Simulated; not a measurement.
**Mending a geometry relaxation on Au2S**

System: Au2S (Pn-3m, 6 atoms in the cell).
Method of the first run: DFT, PBE, plane waves, PAW.

The structure was made by a generator, so it may or may not be a known phase. Text and figures count atoms from 1; the logs count them from 0 in places.

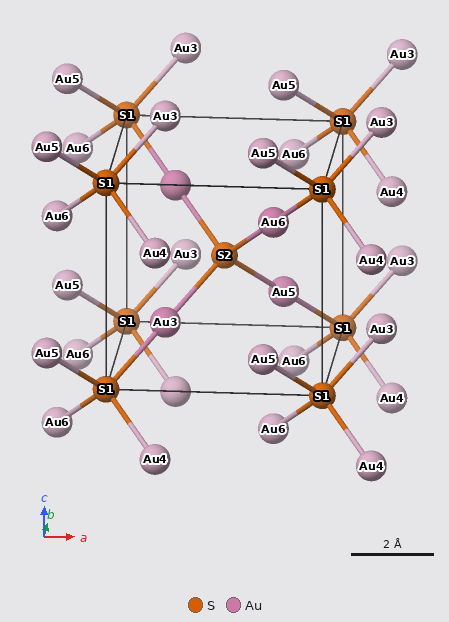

**Figure 1.** The input geometry (ball-and-stick view of the cell of the calculation, seen at an oblique angle; neighbours outside the cell are drawn fainter; atoms are numbered from 1 in the order of the input). An atom can appear more than once, as a periodic image. Near neighbours in the periodic cell (some may lie outside the picture): S has 4 Au at 2.31 Å; Au has 2 S at 2.31 Å.

**Input, the first run**
```yaml
crystal:
  lattice:
    - [5.3285952905, 0.0, 0.0]
    - [0.0, 5.3285952905, 0.0]
    - [0.0, 0.0, 5.3285952905]
  atoms:
    - { symbol: S, position: [0.0, 0.0, 0.0] }
    - { symbol: S, position: [0.5, 0.5, 0.5] }
    - { symbol: Au, position: [0.25, 0.25, 0.25] }
    - { symbol: Au, position: [0.25, 0.75, 0.75] }
    - { symbol: Au, position: [0.75, 0.75, 0.25] }
    - { symbol: Au, position: [0.75, 0.25, 0.75] }
basis:
  ecutwfcs: 420
kpoints:
  mp_grid: { grid: [6, 6, 6] }
hamiltonian:
  xc: pbe
scf:
  occupations: { method: fixed }
  max_iter: 50
output:
  forces: true
  eigenvalues: true
  stress: true
relax:
  adjacent_minimum: "off"
  f_tol: 0.001
  max_steps: 60
  cell: { stress_tol: 0.01 }
```

Launched with:
```bash
dft run input.yaml --threads 1 --pin off --max-ram 2560MiB --backend cpu --events-out ev --progress --plain --runs-dir out
```

Hardware: 1 thread of Intel Xeon @ 2.70GHz, 189 GiB of memory available, shared host.

**Output (the first run)**
```
Error: YAML parse error: error: line 14 column 3: unknown field `ecutwfcs`, expected one of ecutwfc, ecutrho_ratio, smooth_cutoff_half_width, xc_grid, low_memory, fft_grid_basis, precision, gaussian, splines
  --> <input>:14:3
   |
12 |     - { symbol: Au, position: [0.75, 0.25, 0.75] }
13 | basis:
14 |   ecutwfcs: 420
   |   ^ unknown field `ecutwfcs`, expected one of ecutwfc, ecutrho_ratio, smooth_cutoff_half_width, xc_grid, low_memory, fft_grid_basis, precision, gaussian, splines
15 | kpoints:
16 |   mp_grid: { grid: [6, 6, 6] }
   |
```

> Diagnose this run and give a change of the input that cures it.

This input holds a deliberate fault: a misspelt key (`basis.ecutwfc`). The program refused the input: “YAML parse error: error: line 14 column 3: unknown field `ecutwfcs`, expected one of ecutwfc, ecutrho_ratio, smooth_cutoff_half_width, xc_grid, low_memory, fft_grid_basis, precision, gaussian, splines --> <input>:14:3 | 12 | - { symbol: Au, position: [0.75, 0.25, 0.75] } 13 | basis: 14 | ecutwfcs: 420 | ^ unknown …”

A run of the same system that converges differs from this input as follows (lines with − go, lines with + come):
```diff
-  ecutwfcs: 420
+  ecutwfc: 420
-  max_iter: 50
```

**Output, shortened to warnings, some set-up lines, iterations and results (the second run)**
```
Basis set: ecut = 420 eV, 2945 PW (Γ), exchange–correlation on 72×72×72 points (8 copies of the dense FFT grid, shifted against one another)
Symmetry: 48 space group operations
k-points: 20 of 216
Initial density: superposition of atomic densities (neutral atoms: chi_scale 0, normalization atom), corrected by the library's trained network
[...]
SCF iter   1: F=—  HF=-54401.994630 eV  |F-HF|=—  |Δ(HF+E_count)|=         —  Δρ=1.50e-3  dr2=4.41e-3  ethr=1.77e-3  ⟨swp⟩=5.0  Hψ=3715  notcnv=0  defer=133
SCF iter   2: F=—  HF=-54401.994556 eV  |F-HF|=—  |Δ(HF+E_count)|=   7.45e-5  Δρ=6.76e-4  dr2=9.45e-4  ethr=5.01e-6  ⟨swp⟩=2.0  Hψ=1825  notcnv=0  defer=135
SCF iter   3: F=—  HF=-54401.995198 eV  |F-HF|=—  |Δ(HF+E_count)|=   6.42e-4  Δρ=2.36e-4  dr2=1.38e-4  ethr=1.07e-6  ⟨swp⟩=2.0  Hψ=1572  notcnv=0  defer=135
SCF iter   4: F=—  HF=-54401.995307 eV  |F-HF|=—  |Δ(HF+E_count)|=   1.10e-4  Δρ=7.82e-5  dr2=8.11e-6  ethr=1.57e-7  ⟨swp⟩=2.0  Hψ=1594  notcnv=0  defer=112
SCF iter   5: F=—  HF=-54401.995377 eV  |F-HF|=—  |Δ(HF+E_count)|=   6.97e-5  Δρ=1.69e-5  dr2=2.99e-7  ethr=9.21e-9  ⟨swp⟩=2.0  Hψ=1565  notcnv=0  defer=57
[... 12 lines ...]
SCF iter   4: F=—  HF=-54401.995378 eV  |F-HF|=—  |Δ(HF+E_count)|=  2.98e-10  Δρ=1.29e-7  dr2=2.73e-11  ethr=1.00e-12  ⟨swp⟩=1.4  Hψ=1020  notcnv=0  defer=129
SCF iter   5: F=—  HF=-54401.995378 eV  |F-HF|=—  |Δ(HF+E_count)|=  5.82e-11  Δρ=7.10e-8  dr2=5.01e-12  ethr=1.00e-12  ⟨swp⟩=1.0  Hψ=1008  notcnv=0  defer=129
SCF iter   6: F=-54401.995378 eV  HF=-54401.995378 eV  |F-HF|=3.64e-11  |Δ(HF+E_count)|=  2.18e-11  Δρ=3.51e-8  dr2=8.75e-13  ethr=1.00e-12  ⟨swp⟩=12.4  Hψ=5448  notcnv=0
SCF 3 converged in 6 iterations: F = -54401.995378 eV  dr2 = 8.75e-13
relax step   3: F+E_penalty+E_count = -54401.99537766 eV  Δ(F+E_penalty+E_count) = +1.601e-5 eV  max|allowed force component| = 2.621e-17 eV/Å  Δτ_max = 0.0000 Å  P = -0.002 …
basis re-selected at this cell: Δ(F+E_penalty+E_count) = +1.601e-5 eV, ΔP = +0.000 GPa vs the last step (what re-selecting the basis moved, of the pressure what is left beyond the Pulay correction that the steps carried, after the strain that the cell walked since its last selection, with what the …
SCF converged after 6 iterations
Free energy (F): -54401.995378 eV
Harris-Foulkes:  -54401.995378 eV  (|F-HF|=3.64e-11)
Internal energy: -54401.995378 eV  (E = F + TS)
E sigma→0 (E₀):  -54401.995378 eV
Fermi energy:    8.450449 eV
--- Per-component energies (eV) ---
  E_band       = -1610.842335
  E_kinetic    = 2635.795696
  E_local      = -11057.014943  (includes V_loc(G=0)·N_el)
  E_nonlocal   = 350.877645
  E_hartree    = 4595.401593
  E_xc         = -1103.746548
  E_vxc        = -1271.874646  (∫ρ·V_xc dr)
  E_paw        = -40028.563495  (= ΣΔE_a)
  E_vpaw       = -1459.434946  (= ΣTr[D̂ρ^β])
  E_aug_tail   = 0.005711  (compensation charges beyond the density's cutoff)
  E_ewald      = -9794.751036
  E_smearing   = -0.000000  (= −TS)
  E_closure    = 0.000000  (closes the sum)
  Σ components = -54401.995378   (vs F -54401.995378, Δ=0.00e0)
--- Forces (eV/Å), atoms counted from 1 ---
  atom   1  S      0.00000000    -0.00000000    -0.00000000
  atom   2  S     -0.00000000     0.00000000     0.00000000
  atom   3  Au    -0.00000000     0.00000000    -0.00000000
  atom   4  Au     0.00000000     0.00000000    -0.00000000
  atom   5  Au     0.00000000    -0.00000000    -0.00000000
  atom   6  Au     0.00000000    -0.00000000    -0.00000000
  max |Σ_I F_I| component: 9.25e-18 eV/Å
--- Stress (GPa, compression-positive) ---
       -0.002107       0.000000       0.000000
        0.000000      -0.002107       0.000000
        0.000000       0.000000      -0.002107
  P = ⅓ Tr σ = -0.0021 GPa (-0.021 kbar)
--- Relaxed structure (2 steps of the walk, 2 accepted, 1 SCFs on fresh bases) ---
  F+E_penalty+E_count = -54401.99537766 eV   max|allowed force component| = 2.621e-17 eV/Å   (the final SCF, on the basis selected at the relaxed cell)
  cell:  # Å, volume = 151.2462 Å³
    - [5.32796635518161, 1.4043239177823593e-35, -2.0061770254033706e-36]
    - [1.4043239177823593e-35, 5.32796635518161, -5.0154425635084264e-37]
    - [6.018531076210112e-36, -5.0154425635084264e-37, 5.32796635518161]
  atoms:
[...]
```

**The two runs side by side**

| quantity | the first run | the second run |
| --- | --- | --- |
| outcome | refused | converged |
| free energy per atom (eV) | – | −9066.9992 |
| gap on the mesh (eV) | – | 1.97 |
| pressure (GPa) | – | 0.00 |
| volume per atom (Å³) | – | 25.21 |
| largest force (eV/Å) | – | 0.000 |
| SCF iterations | – | 16 |
| irreducible k-points | – | 20 |

Notes on the second run: Spin–orbit coupling is left out, which matters for Au.
